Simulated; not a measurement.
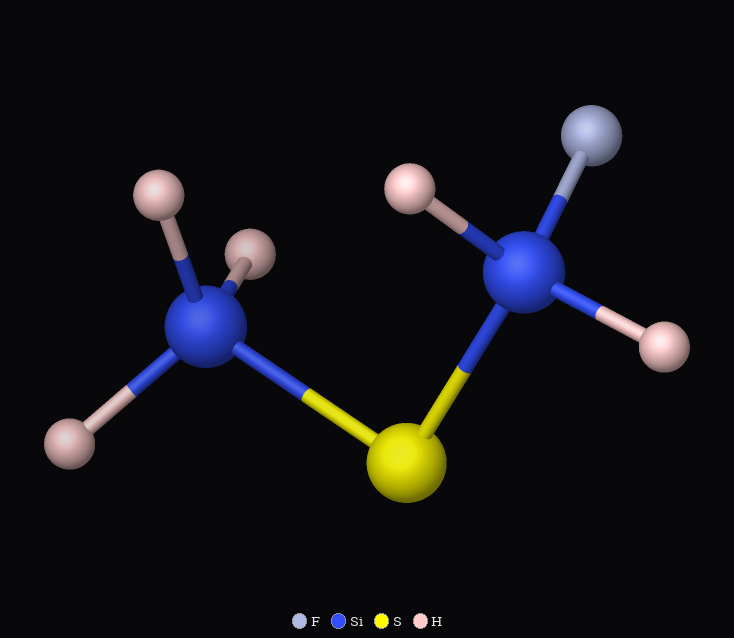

The computed structure is the end point of a PBE0-D4/def2-TZVP optimisation.

Identify the structure.

The molecule is FH5SSi2. Its SMILES string is `F[SiH2]S[SiH3]`. It has no ring. Among its groups: Si–H bond. This geometry has C1 symmetry. Coordination: 2 Si tetrahedral; 1 S bent.

The parts below concern this one geometry. Atoms keep their numbers from picture to picture.

**Shape**

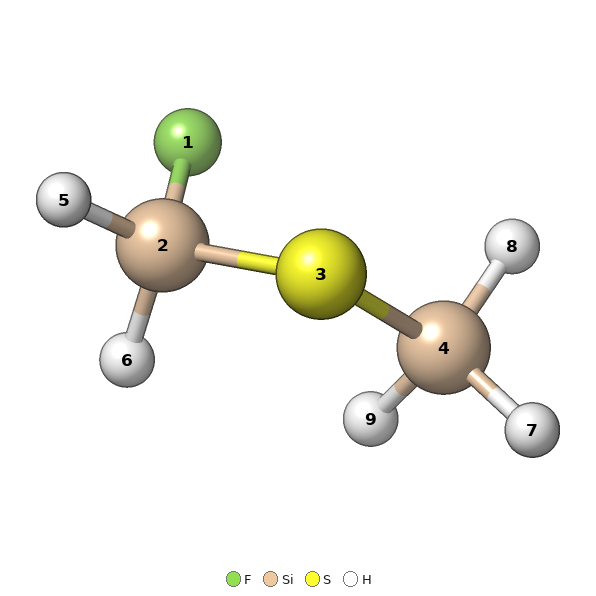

The atoms are numbered.

Give the bond lengths.

| bond | length (Å) | order |
| --- | --- | --- |
| F1–Si2 | 1.598 | single |
| Si2–S3 | 2.114 | single |
| Si2–H5 | 1.479 | single |
| Si2–H6 | 1.479 | single |
| S3–Si4 | 2.147 | single |
| Si4–H7 | 1.482 | single |
| Si4–H8 | 1.482 | single |
| Si4–H9 | 1.485 | single |

**Dipole moment**

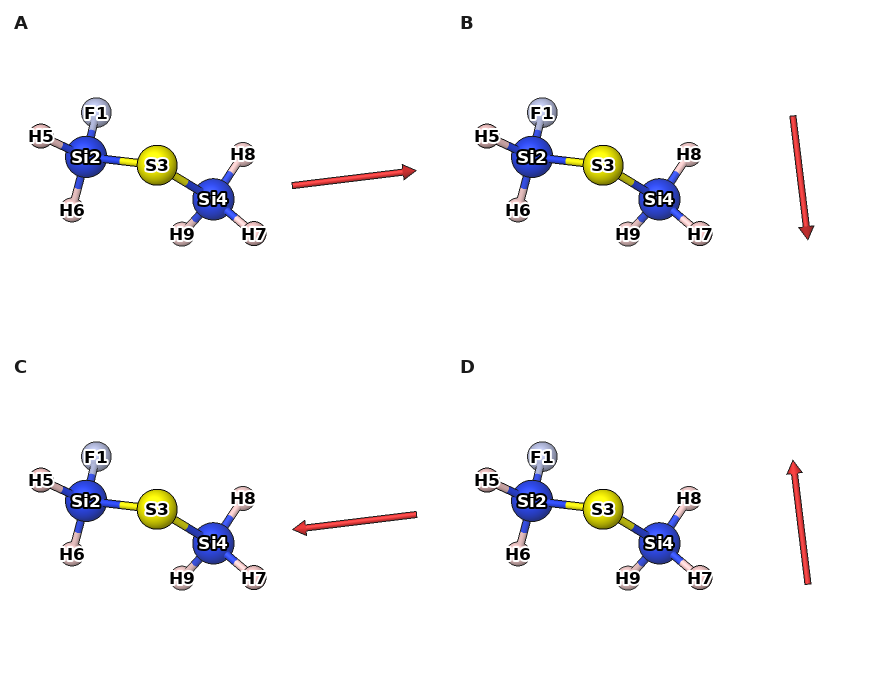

The same molecule four times, each with an arrow. Level of theory: RKS r2SCAN-D4/def2-TZVPP.

Question: Which arrow points along the dipole moment, from the negative to the positive end?

Answer: B. The dipole moment is 1.06 D; it points from the side of F1 to the side of H7 (the outermost atoms at the two ends).

**Vibrations**

Harmonic vibrations computed with RKS PBE0-D4/def2-TZVP at a stationary point of the same level.

Question: How many vibrational modes are there, and where do they lie?

Answer: 21 modes: 42, 62, 145, 252, 491, 528, 592, 625, 660, 742, 869, 885, 927, 941, 951, 952, 2229, 2246, 2251, 2252, 2265 cm⁻¹.

**Charges**

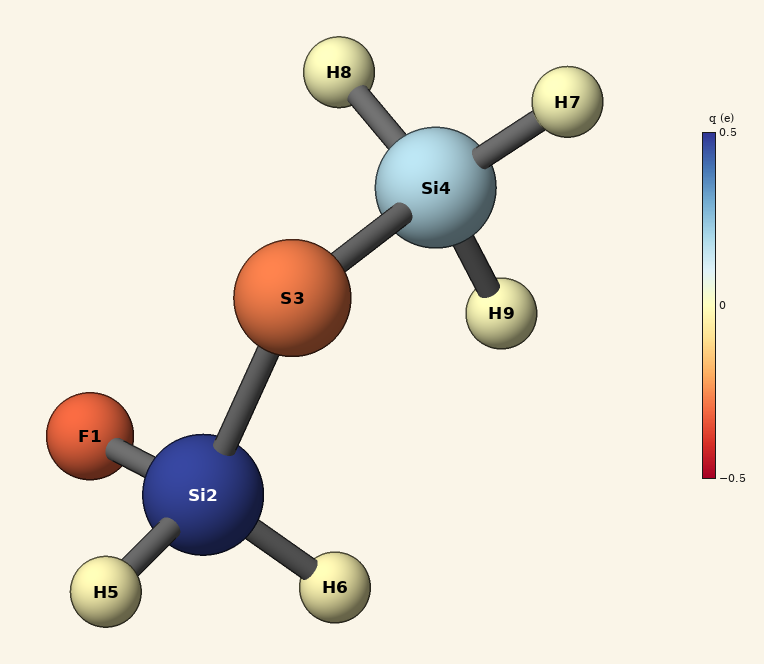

Atoms are coloured by their Mulliken charges. Properties computed with RKS ωB97M-V/def2-TZVPP.

Question: Which atom carries the highest charge (most positive or least negative)?

Answer: Si2 (0.47 e).

Question: And the lowest?

Answer: F1 (−0.31 e).

Give the Mulliken charges atom by atom.

```tsv
atom	value (e)
F1	−0.31
Si2	0.47
S3	−0.27
Si4	0.18
H5	−0.02
H6	−0.03
H7	−0.01
H8	−0.01
H9	−0.01
```

Mulliken values depend strongly on the basis set and can even reverse the polarity of a bond.

Wall-clock times with 9 atoms in the input: r2SCAN-D4/def2-TZVPP single point, 7.5 s; wB97M-V/def2-TZVPP single point, 22 s; PBE0-D4/def2-TZVP relaxation, 2 min; PBE0-D4/def2-TZVP vibrational analysis, 8.5 min. They ran on 2 threads (processor not recorded). Launch command: `dft run in.yaml --threads 2 --pin off --events-out ev --progress --plain --max-ram 32768MiB --backend cpu`. This isn't a like-for-like benchmark. The program was a development build.
